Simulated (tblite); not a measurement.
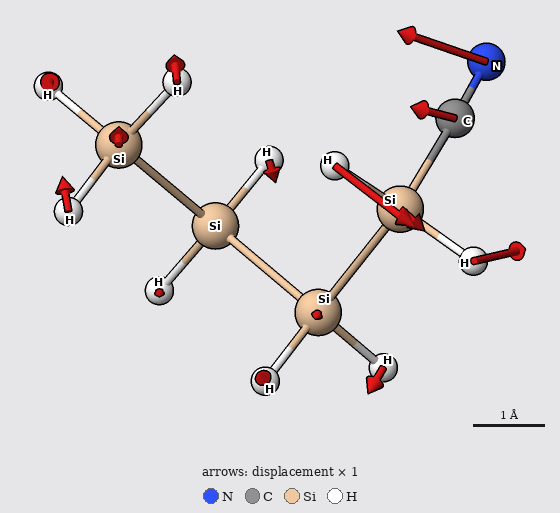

A relaxation of CH9NSi4. The starting structure is drawn; red arrows show the displacements, at their true length. The two geometries are superimposed by the best rigid fit.

Style: ball-and-stick. Shown at a tilt.

Level of theory: GFN2-xTB geometry optimisation, gas phase (tblite). 

Describe the change and its energy.

Answer. The energy falls by 5.89 kcal/mol in 164 geometry steps. The atom that moves furthest after the best rigid fit is the N atom (1.62 Å). By element the largest moves are N 1.62 Å, H 1.49 Å, C 0.86 Å, Si 0.49 Å. Among the contacts that change: Si–Si 2.283 → 2.323 Å, H–Si 1.491 → 1.464 Å, Si–Si 2.305 → 2.329 Å, Si–Si 2.297 → 2.314 Å. Among the angles between lasting bonds that change: C–Si–H 111.7° → 102.9°, Si–Si–H 109.8° → 118.3°, C–Si–H 111.2° → 102.9°. Among other motions, groups turn about Si–Si by about 55°.

Time and hardware: the GFN2-xTB geometry optimisation behind this (15 atoms in its input) took 1.2 s of wall time on one thread of Arm Neoverse V2, with a peak memory of 0.18 GiB. The host was shared with other jobs.
